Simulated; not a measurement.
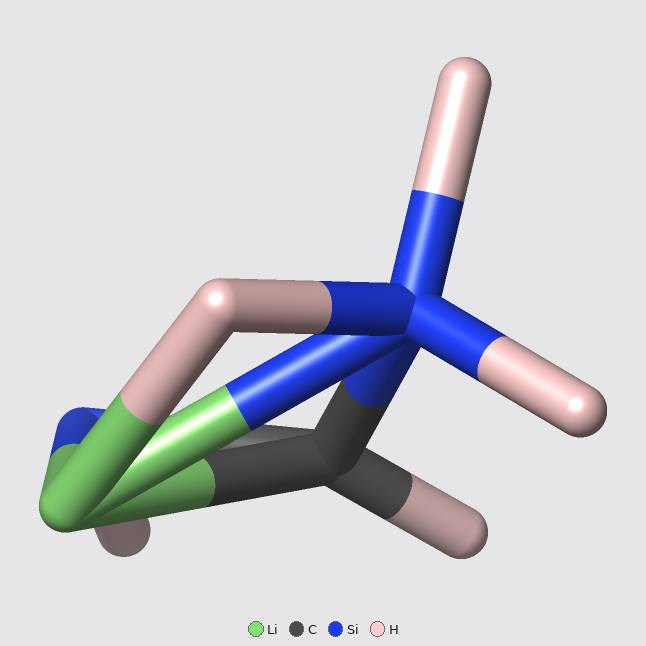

The picture comes from a calculation with the program.

Stick drawing of a structure. Every bond is drawn as one stick, whatever its order.

Describe the molecule.

It has 9 atoms: 1 carbon, 5 hydrogen, 1 lithium and 2 silicon (CH5LiSi2). This geometry has C1 symmetry.

Timing: the PBE0-D4/def2-TZVP run behind this (9 atoms in its input) took 20 s (wall time) on 2 threads of Intel Xeon at 2.6 GHz. The host was shared, so the time is rough. The program was a development build.
